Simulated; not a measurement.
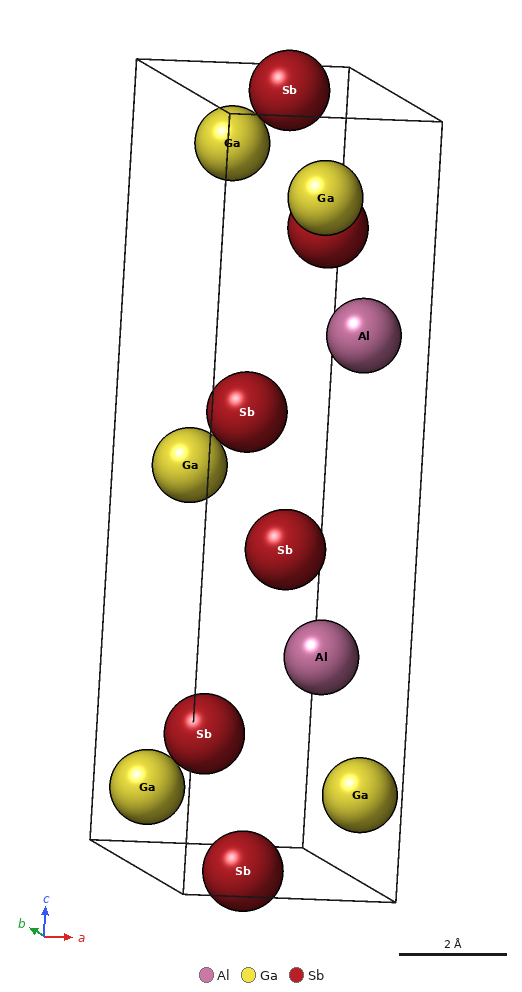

Shown here is a spheres-only view of the crystal, taken slightly off an axis. Lines trace the edges of the cell (the run's own, in a reduced setting).

```
CELL_PARAMETERS angstrom
0.00000 -4.39824 0.00000
4.39824 0.00000 0.00000
-2.19912 2.19912 15.54231
ATOMIC_POSITIONS crystal
Al 0.85005 0.35005 0.70009
Al 0.64995 0.14995 0.29991
Ga 0.25000 0.75000 0.50000
Ga 0.45017 0.95017 0.90034
Ga 0.04983 0.54983 0.09966
Sb 0.70001 0.70001 0.40002
Sb 0.29999 0.29999 0.59998
Sb 0.90012 0.90012 0.80025
Sb 0.50000 0.50000 0.00000
Sb 0.09988 0.09988 0.19975
```

Setup: DFT PBE, scalar-relativistic, plane waves, PAW; a basis cut at 420 eV, k-points about 0.17 Å⁻¹ apart, Gaussian smearing of 0.01 eV, no spin polarisation.

Q: What are the atomic charges by Bader's partition?

A: Al +1.62 e; Ga +0.34 e; Sb -0.98 to -0.32 e.

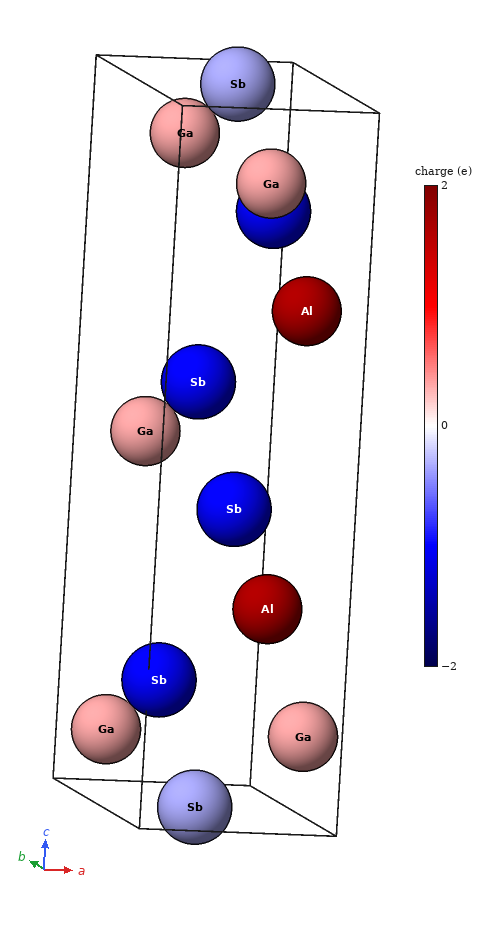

The atoms coloured by those charges.

Its origin is a structure type filled with these elements by a generator (whether the compound takes this form wasn't checked). Earlier steps of the study, as a rule a relaxation of our own, may have changed the cell and positions, so they can lie some per cent off the listed ones. It went into a calculation with the program.

Cost: the PBE single point behind this (10 atoms in its input) took 5.4 min of wall time on 4 threads of Intel Xeon Platinum 8488C (Sapphire Rapids), with a peak memory of 4.7 GiB. Command: `dft run input.yaml --threads 4 --pin off --max-ram 8192MiB --backend cpu --events-out ev --progress --plain --runs-dir out`. The host was shared, and the program was a development build.
